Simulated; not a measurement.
## Run report: WHCl₃OF₂, molecular dynamics (part 1 of 4)

System: WHCl₃OF₂.
Method: RHF/def2-SVP.

It belongs to a series of runs on one base structure; here: dynamics from the start. Figures and captions count atoms from 1; the log counts them from 0 in places.

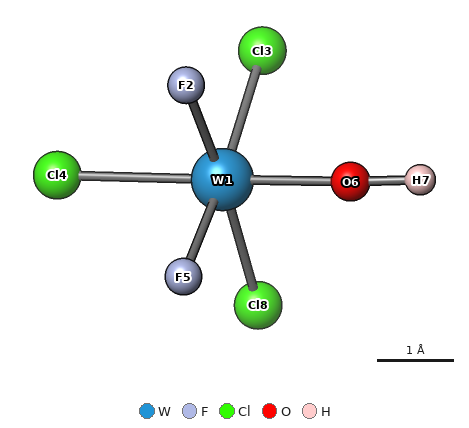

The structure as given in the input (ball-and-stick view, seen at a tilt; atoms are numbered from 1 in the order of the input). Sticks mark near contacts. Bond lengths as drawn: Cl–W 2.30 to 2.31 Å, F–W 1.85 Å, H–O 0.95 Å and O–W 1.80 Å.

Input
```yaml
crystal:
  periodic: [false, false, false]
  atoms:
    - { symbol: W, position_ang: [0.057577, 0.03256, 0.055055] }
    - { symbol: F, position_ang: [0.01931, 0.275843, 1.884881] }
    - { symbol: Cl, position_ang: [2.362539, 0.116734, 0.090392] }
    - { symbol: Cl, position_ang: [-0.002057, 2.327726, -0.163981] }
    - { symbol: F, position_ang: [-1.786176, 0.048191, 0.129824] }
    - { symbol: O, position_ang: [0.098021, -1.754886, 0.258167] }
    - { symbol: H, position_ang: [0.219039, -2.692831, 0.314883] }
    - { symbol: Cl, position_ang: [-0.046652, -0.180437, -2.236921] }
basis:
  gaussian: { orbitals: def2-SVP }
hamiltonian:
  xc: hf
md:
  timestep: 0.5
  n_steps: 250
  ensemble: nvt_langevin
  temperature: 300.0
  initial_velocities: maxwell_boltzmann
  seed: 606221
  friction: 0.005
```

Launched with:
```bash
dft run input.yaml --threads 4 --pin off --max-ram 5120MiB --backend cpu --events-out ev --progress --plain --runs-dir out
```

The program's output
```
Engine: dft, aarch64-unknown-linux-gnu
Functional definition: HF
  exchange = exact_x
  correlation = 0
1344 factors; integrals over basis functions are off by at most 3.2e-4 eV
mean field evaluation 1: about -46757.5256 eV, gradient 7.2e1 eV
mean field evaluation 2: about -46757.7927 eV, gradient 7.2e1 eV
mean field evaluation 4: about -46768.1869 eV, gradient 6.3e0 eV
mean field evaluation 8: about -46768.3118 eV, gradient 8.8e-1 eV
mean field -46768.31523455 eV, -1718.7038841672 hartree, gradient 6.8e-5 eV, S^2 0.000000; 0 other end points of the search recorded, 0 dependent functions left out
the calculation of the forces begins
reference -46768.31523455 eV, -1718.7038841672 hartree; 46, 46 occupied and 87, 87 virtual orbitals, 1344 factors
md step     0: t =     0.00 fs  T =   262.5 K  F+E_penalty+E_count = -46768.31523455 eV  E_kin = 0.271446 eV  (45 SCF iters)
these checks for a lower state are left out or cut short: starts, cluster_reference, orbital_swaps, neighbouring_geometries, increment
1344 factors; integrals over basis functions are off by at most 3.3e-4 eV
mean field evaluation 16: about -46767.8506 eV, gradient 1.1e-2 eV
mean field -46768.31503846 eV, -1718.7038769609 hartree, gradient 2.4e-5 eV, S^2 0.000000; 0 other end points of the search recorded, 0 dependent functions left out
the calculation of the forces begins
reference -46768.31503846 eV, -1718.7038769609 hartree; 46, 46 occupied and 87, 87 virtual orbitals, 1344 factors
md step     1: t =     0.50 fs  T =   253.4 K  F+E_penalty+E_count = -46768.31503846 eV  E_kin = 0.262004 eV  (45 SCF iters)
[... from here on the SCF iterations and repeated set-up lines of each step are left out, up to the last step ...]
md step     2: t =     1.00 fs  T =   243.4 K  F+E_penalty+E_count = -46768.31449466 eV  E_kin = 0.251731 eV  (45 SCF iters)
md step     3: t =     1.50 fs  T =   236.8 K  F+E_penalty+E_count = -46768.31362080 eV  E_kin = 0.244846 eV  (44 SCF iters)
md step     4: t =     2.00 fs  T =   233.8 K  F+E_penalty+E_count = -46768.31240072 eV  E_kin = 0.241816 eV  (44 SCF iters)
md step     5: t =     2.50 fs  T =   233.7 K  F+E_penalty+E_count = -46768.31079560 eV  E_kin = 0.241692 eV  (44 SCF iters)
md step     6: t =     3.00 fs  T =   240.9 K  F+E_penalty+E_count = -46768.30880886 eV  E_kin = 0.249069 eV  (44 SCF iters)
md step     7: t =     3.50 fs  T =   235.8 K  F+E_penalty+E_count = -46768.30645646 eV  E_kin = 0.243830 eV  (44 SCF iters)
md step     8: t =     4.00 fs  T =   231.3 K  F+E_penalty+E_count = -46768.30385966 eV  E_kin = 0.239189 eV  (44 SCF iters)
md step     9: t =     4.50 fs  T =   226.5 K  F+E_penalty+E_count = -46768.30125337 eV  E_kin = 0.234254 eV  (44 SCF iters)
md step    10: t =     5.00 fs  T =   220.8 K  F+E_penalty+E_count = -46768.29853165 eV  E_kin = 0.228351 eV  (44 SCF iters)
md step    11: t =     5.50 fs  T =   223.2 K  F+E_penalty+E_count = -46768.29552645 eV  E_kin = 0.230805 eV  (44 SCF iters)
md step    12: t =     6.00 fs  T =   217.4 K  F+E_penalty+E_count = -46768.29228210 eV  E_kin = 0.224811 eV  (44 SCF iters)
md step    13: t =     6.50 fs  T =   205.0 K  F+E_penalty+E_count = -46768.28862021 eV  E_kin = 0.212017 eV  (44 SCF iters)
md step    14: t =     7.00 fs  T =   211.1 K  F+E_penalty+E_count = -46768.28444357 eV  E_kin = 0.218320 eV  (44 SCF iters)
md step    15: t =     7.50 fs  T =   199.1 K  F+E_penalty+E_count = -46768.28006459 eV  E_kin = 0.205842 eV  (43 SCF iters)
md step    16: t =     8.00 fs  T =   195.0 K  F+E_penalty+E_count = -46768.27595600 eV  E_kin = 0.201684 eV  (44 SCF iters)
md step    17: t =     8.50 fs  T =   189.0 K  F+E_penalty+E_count = -46768.27220205 eV  E_kin = 0.195458 eV  (44 SCF iters)
md step    18: t =     9.00 fs  T =   183.9 K  F+E_penalty+E_count = -46768.26844603 eV  E_kin = 0.190139 eV  (44 SCF iters)
md step    19: t =     9.50 fs  T =   168.9 K  F+E_penalty+E_count = -46768.26459600 eV  E_kin = 0.174635 eV  (44 SCF iters)
md step    20: t =    10.00 fs  T =   174.5 K  F+E_penalty+E_count = -46768.26073861 eV  E_kin = 0.180434 eV  (71 SCF iters)
md step    21: t =    10.50 fs  T =   179.5 K  F+E_penalty+E_count = -46768.25674516 eV  E_kin = 0.185643 eV  (44 SCF iters)
md step    22: t =    11.00 fs  T =   168.5 K  F+E_penalty+E_count = -46768.25290233 eV  E_kin = 0.174237 eV  (44 SCF iters)
md step    23: t =    11.50 fs  T =   170.8 K  F+E_penalty+E_count = -46768.24951351 eV  E_kin = 0.176614 eV  (44 SCF iters)
md step    24: t =    12.00 fs  T =   165.9 K  F+E_penalty+E_count = -46768.24665317 eV  E_kin = 0.171566 eV  (44 SCF iters)
md step    25: t =    12.50 fs  T =   161.8 K  F+E_penalty+E_count = -46768.24444538 eV  E_kin = 0.167305 eV  (44 SCF iters)
md step    26: t =    13.00 fs  T =   166.5 K  F+E_penalty+E_count = -46768.24316802 eV  E_kin = 0.172152 eV  (44 SCF iters)
md step    27: t =    13.50 fs  T =   166.1 K  F+E_penalty+E_count = -46768.24245601 eV  E_kin = 0.171764 eV  (44 SCF iters)
md step    28: t =    14.00 fs  T =   158.1 K  F+E_penalty+E_count = -46768.24129153 eV  E_kin = 0.163437 eV  (44 SCF iters)
md step    29: t =    14.50 fs  T =   169.0 K  F+E_penalty+E_count = -46768.23961293 eV  E_kin = 0.174801 eV  (44 SCF iters)
md step    30: t =    15.00 fs  T =   167.7 K  F+E_penalty+E_count = -46768.23776680 eV  E_kin = 0.173455 eV  (44 SCF iters)
md step    31: t =    15.50 fs  T =   173.4 K  F+E_penalty+E_count = -46768.23597149 eV  E_kin = 0.179324 eV  (44 SCF iters)
md step    32: t =    16.00 fs  T =   175.2 K  F+E_penalty+E_count = -46768.23453248 eV  E_kin = 0.181163 eV  (44 SCF iters)
md step    33: t =    16.50 fs  T =   176.0 K  F+E_penalty+E_count = -46768.23347454 eV  E_kin = 0.181989 eV  (43 SCF iters)
md step    34: t =    17.00 fs  T =   179.7 K  F+E_penalty+E_count = -46768.23253221 eV  E_kin = 0.185873 eV  (44 SCF iters)
md step    35: t =    17.50 fs  T =   178.4 K  F+E_penalty+E_count = -46768.23135493 eV  E_kin = 0.184520 eV  (44 SCF iters)
md step    36: t =    18.00 fs  T =   175.1 K  F+E_penalty+E_count = -46768.23000410 eV  E_kin = 0.181116 eV  (44 SCF iters)
md step    37: t =    18.50 fs  T =   188.0 K  F+E_penalty+E_count = -46768.22873174 eV  E_kin = 0.194422 eV  (44 SCF iters)
md step    38: t =    19.00 fs  T =   185.8 K  F+E_penalty+E_count = -46768.22760060 eV  E_kin = 0.192109 eV  (44 SCF iters)
md step    39: t =    19.50 fs  T =   180.5 K  F+E_penalty+E_count = -46768.22680382 eV  E_kin = 0.186688 eV  (44 SCF iters)
md step    40: t =    20.00 fs  T =   187.6 K  F+E_penalty+E_count = -46768.22628390 eV  E_kin = 0.193970 eV  (44 SCF iters)
md step    41: t =    20.50 fs  T =   190.7 K  F+E_penalty+E_count = -46768.22585710 eV  E_kin = 0.197179 eV  (44 SCF iters)
md step    42: t =    21.00 fs  T =   195.9 K  F+E_penalty+E_count = -46768.22547541 eV  E_kin = 0.202601 eV  (44 SCF iters)
md step    43: t =    21.50 fs  T =   196.6 K  F+E_penalty+E_count = -46768.22499072 eV  E_kin = 0.203291 eV  (44 SCF iters)
md step    44: t =    22.00 fs  T =   199.9 K  F+E_penalty+E_count = -46768.22423784 eV  E_kin = 0.206751 eV  (44 SCF iters)
md step    45: t =    22.50 fs  T =   196.6 K  F+E_penalty+E_count = -46768.22308170 eV  E_kin = 0.203267 eV  (44 SCF iters)
md step    46: t =    23.00 fs  T =   186.5 K  F+E_penalty+E_count = -46768.22164049 eV  E_kin = 0.192898 eV  (43 SCF iters)
md step    47: t =    23.50 fs  T =   190.5 K  F+E_penalty+E_count = -46768.22007829 eV  E_kin = 0.197032 eV  (43 SCF iters)
md step    48: t =    24.00 fs  T =   187.3 K  F+E_penalty+E_count = -46768.21834137 eV  E_kin = 0.193636 eV  (44 SCF iters)
md step    49: t =    24.50 fs  T =   179.6 K  F+E_penalty+E_count = -46768.21667724 eV  E_kin = 0.185750 eV  (44 SCF iters)
md step    50: t =    25.00 fs  T =   184.3 K  F+E_penalty+E_count = -46768.21502884 eV  E_kin = 0.190553 eV  (44 SCF iters)
md step    51: t =    25.50 fs  T =   198.2 K  F+E_penalty+E_count = -46768.21314265 eV  E_kin = 0.204957 eV  (44 SCF iters)
md step    52: t =    26.00 fs  T =   196.3 K  F+E_penalty+E_count = -46768.21113372 eV  E_kin = 0.203027 eV  (44 SCF iters)
md step    53: t =    26.50 fs  T =   197.4 K  F+E_penalty+E_count = -46768.20906946 eV  E_kin = 0.204091 eV  (72 SCF iters)
md step    54: t =    27.00 fs  T =   212.3 K  F+E_penalty+E_count = -46768.20695280 eV  E_kin = 0.219546 eV  (44 SCF iters)
md step    55: t =    27.50 fs  T =   201.6 K  F+E_penalty+E_count = -46768.20479457 eV  E_kin = 0.208473 eV  (44 SCF iters)
md step    56: t =    28.00 fs  T =   200.3 K  F+E_penalty+E_count = -46768.20266692 eV  E_kin = 0.207098 eV  (44 SCF iters)
md step    57: t =    28.50 fs  T =   202.5 K  F+E_penalty+E_count = -46768.20052206 eV  E_kin = 0.209378 eV  (44 SCF iters)
md step    58: t =    29.00 fs  T =   190.5 K  F+E_penalty+E_count = -46768.19837012 eV  E_kin = 0.196952 eV  (44 SCF iters)
md step    59: t =    29.50 fs  T =   188.8 K  F+E_penalty+E_count = -46768.19638130 eV  E_kin = 0.195187 eV  (43 SCF iters)
md step    60: t =    30.00 fs  T =   197.2 K  F+E_penalty+E_count = -46768.19474829 eV  E_kin = 0.203961 eV  (44 SCF iters)
md step    61: t =    30.50 fs  T =   186.9 K  F+E_penalty+E_count = -46768.19361345 eV  E_kin = 0.193260 eV  (45 SCF iters)
md step    62: t =    31.00 fs  T =   183.1 K  F+E_penalty+E_count = -46768.19302216 eV  E_kin = 0.189294 eV  (44 SCF iters)
md step    63: t =    31.50 fs  T =   182.4 K  F+E_penalty+E_count = -46768.19276540 eV  E_kin = 0.188587 eV  (44 SCF iters)
md step    64: t =    32.00 fs  T =   189.8 K  F+E_penalty+E_count = -46768.19281936 eV  E_kin = 0.196313 eV  (44 SCF iters)
md step    65: t =    32.50 fs  T =   192.2 K  F+E_penalty+E_count = -46768.19312797 eV  E_kin = 0.198765 eV  (44 SCF iters)
md step    66: t =    33.00 fs  T =   190.5 K  F+E_penalty+E_count = -46768.19349672 eV  E_kin = 0.197008 eV  (44 SCF iters)
md step    67: t =    33.50 fs  T =   189.0 K  F+E_penalty+E_count = -46768.19396463 eV  E_kin = 0.195481 eV  (44 SCF iters)
md step    68: t =    34.00 fs  T =   182.3 K  F+E_penalty+E_count = -46768.19459090 eV  E_kin = 0.188487 eV  (44 SCF iters)
md step    69: t =    34.50 fs  T =   172.8 K  F+E_penalty+E_count = -46768.19549437 eV  E_kin = 0.178650 eV  (44 SCF iters)
md step    70: t =    35.00 fs  T =   170.1 K  F+E_penalty+E_count = -46768.19661937 eV  E_kin = 0.175871 eV  (44 SCF iters)
md step    71: t =    35.50 fs  T =   169.6 K  F+E_penalty+E_count = -46768.19789822 eV  E_kin = 0.175397 eV  (44 SCF iters)
md step    72: t =    36.00 fs  T =   175.2 K  F+E_penalty+E_count = -46768.19932655 eV  E_kin = 0.181171 eV  (44 SCF iters)
md step    73: t =    36.50 fs  T =   173.0 K  F+E_penalty+E_count = -46768.20090747 eV  E_kin = 0.178872 eV  (44 SCF iters)
md step    74: t =    37.00 fs  T =   177.9 K  F+E_penalty+E_count = -46768.20259498 eV  E_kin = 0.184000 eV  (44 SCF iters)
md step    75: t =    37.50 fs  T =   176.5 K  F+E_penalty+E_count = -46768.20436883 eV  E_kin = 0.182510 eV  (44 SCF iters)
md step    76: t =    38.00 fs  T =   191.7 K  F+E_penalty+E_count = -46768.20625021 eV  E_kin = 0.198284 eV  (43 SCF iters)
md step    77: t =    38.50 fs  T =   190.8 K  F+E_penalty+E_count = -46768.20799725 eV  E_kin = 0.197272 eV  (44 SCF iters)
md step    78: t =    39.00 fs  T =   197.5 K  F+E_penalty+E_count = -46768.20971815 eV  E_kin = 0.204220 eV  (44 SCF iters)
md step    79: t =    39.50 fs  T =   198.7 K  F+E_penalty+E_count = -46768.21186193 eV  E_kin = 0.205471 eV  (44 SCF iters)
md step    80: t =    40.00 fs  T =   194.7 K  F+E_penalty+E_count = -46768.21412945 eV  E_kin = 0.201374 eV  (44 SCF iters)
md step    81: t =    40.50 fs  T =   189.7 K  F+E_penalty+E_count = -46768.21623864 eV  E_kin = 0.196121 eV  (43 SCF iters)
md step    82: t =    41.00 fs  T =   181.3 K  F+E_penalty+E_count = -46768.21810288 eV  E_kin = 0.187516 eV  (43 SCF iters)
md step    83: t =    41.50 fs  T =   179.4 K  F+E_penalty+E_count = -46768.21967832 eV  E_kin = 0.185541 eV  (44 SCF iters)
md step    84: t =    42.00 fs  T =   183.8 K  F+E_penalty+E_count = -46768.22103802 eV  E_kin = 0.190105 eV  (43 SCF iters)
md step    85: t =    42.50 fs  T =   189.4 K  F+E_penalty+E_count = -46768.22205282 eV  E_kin = 0.195843 eV  (43 SCF iters)
md step    86: t =    43.00 fs  T =   188.1 K  F+E_penalty+E_count = -46768.22262431 eV  E_kin = 0.194467 eV  (72 SCF iters)
md step    87: t =    43.50 fs  T =   195.8 K  F+E_penalty+E_count = -46768.22283151 eV  E_kin = 0.202468 eV  (44 SCF iters)
md step    88: t =    44.00 fs  T =   200.4 K  F+E_penalty+E_count = -46768.22321147 eV  E_kin = 0.207259 eV  (44 SCF iters)
md step    89: t =    44.50 fs  T =   198.8 K  F+E_penalty+E_count = -46768.22405519 eV  E_kin = 0.205543 eV  (44 SCF iters)
md step    90: t =    45.00 fs  T =   208.8 K  F+E_penalty+E_count = -46768.22457810 eV  E_kin = 0.215864 eV  (44 SCF iters)
md step    91: t =    45.50 fs  T =   205.5 K  F+E_penalty+E_count = -46768.22447544 eV  E_kin = 0.212477 eV  (44 SCF iters)
md step    92: t =    46.00 fs  T =   204.9 K  F+E_penalty+E_count = -46768.22391454 eV  E_kin = 0.211918 eV  (44 SCF iters)
md step    93: t =    46.50 fs  T =   195.5 K  F+E_penalty+E_count = -46768.22309582 eV  E_kin = 0.202119 eV  (44 SCF iters)
md step    94: t =    47.00 fs  T =   189.5 K  F+E_penalty+E_count = -46768.22210584 eV  E_kin = 0.195911 eV  (44 SCF iters)
md step    95: t =    47.50 fs  T =   195.2 K  F+E_penalty+E_count = -46768.22112196 eV  E_kin = 0.201873 eV  (44 SCF iters)
md step    96: t =    48.00 fs  T =   201.1 K  F+E_penalty+E_count = -46768.22007995 eV  E_kin = 0.207908 eV  (44 SCF iters)
md step    97: t =    48.50 fs  T =   199.5 K  F+E_penalty+E_count = -46768.21876462 eV  E_kin = 0.206280 eV  (44 SCF iters)
md step    98: t =    49.00 fs  T =   205.5 K  F+E_penalty+E_count = -46768.21714419 eV  E_kin = 0.212474 eV  (43 SCF iters)
md step    99: t =    49.50 fs  T =   213.0 K  F+E_penalty+E_count = -46768.21522460 eV  E_kin = 0.220284 eV  (44 SCF iters)
md step   100: t =    50.00 fs  T =   207.5 K  F+E_penalty+E_count = -46768.21334541 eV  E_kin = 0.214524 eV  (44 SCF iters)
md step   101: t =    50.50 fs  T =   206.7 K  F+E_penalty+E_count = -46768.21166849 eV  E_kin = 0.213712 eV  (44 SCF iters)
md step   102: t =    51.00 fs  T =   209.7 K  F+E_penalty+E_count = -46768.21006385 eV  E_kin = 0.216820 eV  (44 SCF iters)
md step   103: t =    51.50 fs  T =   212.2 K  F+E_penalty+E_count = -46768.20848629 eV  E_kin = 0.219430 eV  (44 SCF iters)
md step   104: t =    52.00 fs  T =   218.4 K  F+E_penalty+E_count = -46768.20727394 eV  E_kin = 0.225868 eV  (44 SCF iters)
md step   105: t =    52.50 fs  T =   211.8 K  F+E_penalty+E_count = -46768.20648469 eV  E_kin = 0.218970 eV  (44 SCF iters)
md step   106: t =    53.00 fs  T =   223.7 K  F+E_penalty+E_count = -46768.20585979 eV  E_kin = 0.231350 eV  (43 SCF iters)
md step   107: t =    53.50 fs  T =   233.3 K  F+E_penalty+E_count = -46768.20557288 eV  E_kin = 0.241243 eV  (44 SCF iters)
md step   108: t =    54.00 fs  T =   238.7 K  F+E_penalty+E_count = -46768.20573859 eV  E_kin = 0.246863 eV  (45 SCF iters)
md step   109: t =    54.50 fs  T =   244.2 K  F+E_penalty+E_count = -46768.20642739 eV  E_kin = 0.252501 eV  (44 SCF iters)
md step   110: t =    55.00 fs  T =   251.6 K  F+E_penalty+E_count = -46768.20778196 eV  E_kin = 0.260224 eV  (44 SCF iters)
md step   111: t =    55.50 fs  T =   261.2 K  F+E_penalty+E_count = -46768.20961332 eV  E_kin = 0.270079 eV  (44 SCF iters)
md step   112: t =    56.00 fs  T =   276.8 K  F+E_penalty+E_count = -46768.21178825 eV  E_kin = 0.286202 eV  (44 SCF iters)
md step   113: t =    56.50 fs  T =   281.1 K  F+E_penalty+E_count = -46768.21396772 eV  E_kin = 0.290659 eV  (43 SCF iters)
md step   114: t =    57.00 fs  T =   272.3 K  F+E_penalty+E_count = -46768.21589846 eV  E_kin = 0.281565 eV  (43 SCF iters)
md step   115: t =    57.50 fs  T =   285.4 K  F+E_penalty+E_count = -46768.21765643 eV  E_kin = 0.295099 eV  (44 SCF iters)
md step   116: t =    58.00 fs  T =   284.2 K  F+E_penalty+E_count = -46768.21957495 eV  E_kin = 0.293903 eV  (44 SCF iters)
md step   117: t =    58.50 fs  T =   292.5 K  F+E_penalty+E_count = -46768.22228487 eV  E_kin = 0.302422 eV  (44 SCF iters)
md step   118: t =    59.00 fs  T =   302.7 K  F+E_penalty+E_count = -46768.22591930 eV  E_kin = 0.313018 eV  (44 SCF iters)
md step   119: t =    59.50 fs  T =   298.1 K  F+E_penalty+E_count = -46768.22994388 eV  E_kin = 0.308238 eV  (71 SCF iters)
md step   120: t =    60.00 fs  T =   319.5 K  F+E_penalty+E_count = -46768.23356837 eV  E_kin = 0.330388 eV  (43 SCF iters)
md step   121: t =    60.50 fs  T =   331.2 K  F+E_penalty+E_count = -46768.23569989 eV  E_kin = 0.342457 eV  (44 SCF iters)
md step   122: t =    61.00 fs  T =   325.4 K  F+E_penalty+E_count = -46768.23606809 eV  E_kin = 0.336503 eV  (44 SCF iters)
md step   123: t =    61.50 fs  T =   314.7 K  F+E_penalty+E_count = -46768.23541691 eV  E_kin = 0.325476 eV  (44 SCF iters)
md step   124: t =    62.00 fs  T =   319.9 K  F+E_penalty+E_count = -46768.23479812 eV  E_kin = 0.330847 eV  (44 SCF iters)
md step   125: t =    62.50 fs  T =   316.2 K  F+E_penalty+E_count = -46768.23495283 eV  E_kin = 0.326947 eV  (44 SCF iters)
md step   126: t =    63.00 fs  T =   324.0 K  F+E_penalty+E_count = -46768.23571714 eV  E_kin = 0.335043 eV  (45 SCF iters)
md step   127: t =    63.50 fs  T =   336.3 K  F+E_penalty+E_count = -46768.23647536 eV  E_kin = 0.347763 eV  (43 SCF iters)
md step   128: t =    64.00 fs  T =   317.7 K  F+E_penalty+E_count = -46768.23667138 eV  E_kin = 0.328481 eV  (44 SCF iters)
md step   129: t =    64.50 fs  T =   316.5 K  F+E_penalty+E_count = -46768.23582271 eV  E_kin = 0.327335 eV  (44 SCF iters)
md step   130: t =    65.00 fs  T =   319.8 K  F+E_penalty+E_count = -46768.23340447 eV  E_kin = 0.330690 eV  (44 SCF iters)
md step   131: t =    65.50 fs  T =   331.1 K  F+E_penalty+E_count = -46768.22955873 eV  E_kin = 0.342398 eV  (44 SCF iters)
md step   132: t =    66.00 fs  T =   330.0 K  F+E_penalty+E_count = -46768.22512771 eV  E_kin = 0.341239 eV  (44 SCF iters)
md step   133: t =    66.50 fs  T =   331.2 K  F+E_penalty+E_count = -46768.22097839 eV  E_kin = 0.342466 eV  (44 SCF iters)
md step   134: t =    67.00 fs  T =   331.2 K  F+E_penalty+E_count = -46768.21797528 eV  E_kin = 0.342446 eV  (45 SCF iters)
```

Timing: the run behind this (8 atoms in its input) needed 7.1 min of wall time on 4 threads of Arm Neoverse V1, with a peak memory of 0.36 GiB. The host was shared with other jobs. The program was a development build.
